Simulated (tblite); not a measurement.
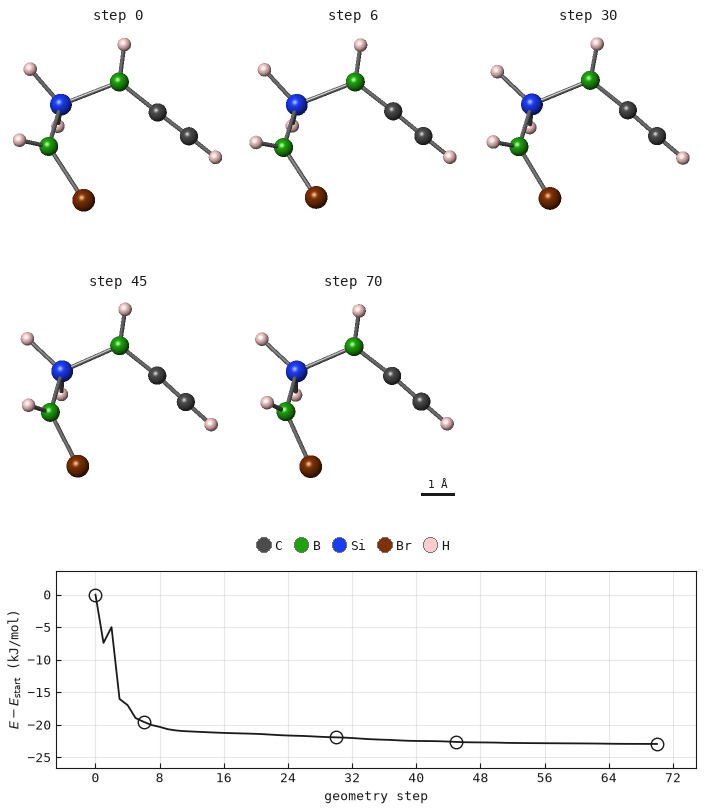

Frames of a relaxation of C₂H₅B₂BrSi, marked on the history of the run. The picture is a ball-and-stick view, seen at a tilt.

Theory: GFN2-xTB geometry optimisation, gas phase in tblite. 

What happens along the run?

After 70 geometry steps the energy has fallen by 22.9 kJ/mol. An H atom moves most after the best rigid fit: 0.48 Å. By element the largest moves are H 0.48 Å, Br 0.30 Å, C 0.08 Å, Si 0.08 Å, B 0.07 Å. Among the contacts that change: B–Br 1.995 → 1.869 Å, B–C 1.519 → 1.490 Å, B–Si 1.951 → 1.972 Å, H–Si 1.457 → 1.476 Å. Among the angles between lasting bonds that change: H–Si–H 110.4° → 103.7°, Si–B–H 119.3° → 124.5°, B–Si–H 109.1° → 114.2°. Among other motions, groups turn about B–Si by about 25°. From step 0 to 6: the Br atom moves most (0.12 Å), energy −19.5 kJ/mol. From step 6 to 30: an H atom moves most (0.15 Å), energy −2.39 kJ/mol. From step 30 to 45: an H atom moves most (0.20 Å), energy −0.71 kJ/mol. From step 45 to 70: an H atom moves most (0.14 Å), energy −0.31 kJ/mol.

```
step  E − E(0), kJ/mol
   0              0.00
   1             -7.40
   2             -4.99
   3            -16.03
   4            -16.97
   5            -18.96
   6            -19.53
   7            -20.03
   8            -20.31
   9            -20.67
  10            -20.86
  13            -21.08
  16            -21.24
  19            -21.34
  23            -21.59
  26            -21.71
  29            -21.88
  32            -22.02
  35            -22.24
  38            -22.40
  42            -22.50
  45            -22.63
  48            -22.70
  51            -22.76
  54            -22.80
  57            -22.83
  61            -22.86
  64            -22.90
  67            -22.92
  70            -22.93
```

Cost: the GFN2-xTB geometry optimisation behind this (11 atoms in its input) took 0.68 s on one thread of Arm Neoverse N1, with a peak memory of 0.18 GiB. The host was shared, so the time is rough.
